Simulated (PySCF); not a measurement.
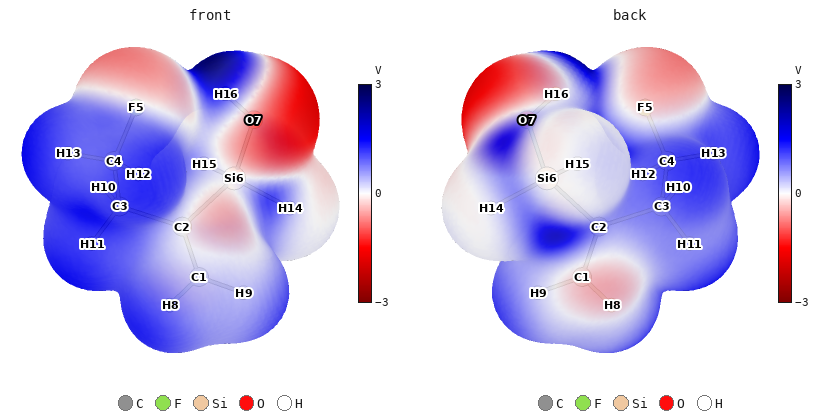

Figure 1: C₄H₉FOSi (SMILES C=C(CCF)[SiH2]O). The molecular electrostatic potential painted on the density surface at 0.004 e/bohr³, seen from the front and from behind; red is negative and blue positive.

Geometry: GFN2-xTB.

The calculation used PySCF 2.14.0, PBE0/def2-SVPD, SCF density, gas phase.

```xyz
16

C    -0.2648   -1.7781   -0.9147
C    -0.0089   -0.8053   -0.0515
C     1.2373    0.0274   -0.2226
C     0.9463    1.3679   -0.8894
F     0.3007    2.2277   -0.0247
Si   -1.1638   -0.4228    1.4084
O    -2.0091    0.9459    1.2124
H     0.3938   -2.0140   -1.7395
H    -1.1471   -2.3890   -0.8291
H     1.7019    0.2189    0.7471
H     1.9576   -0.4962   -0.8564
H     0.2889    1.2499   -1.7563
H     1.8711    1.8745   -1.1829
H    -2.2213   -1.4184    1.4907
H    -0.3138   -0.3489    2.6031
H    -1.5764    1.7694    0.9938
```

### Where is the surface potential most negative and most positive?

The most negative region (about −1.8 V) lies over O7, the most positive (about +2.6 V) over H16. O7 is a likely acceptor of a hydrogen bond.

### How polar is the molecule by this calculation?

Its dipole moment is 3.00 D.

Run time: the TDDFT PBE0/def2-SVPD run behind this (16 atoms in its input) needed 47 s of wall time on one thread of Arm Neoverse V1, with a peak memory of 0.82 GiB. The host was shared, so the time is rough.
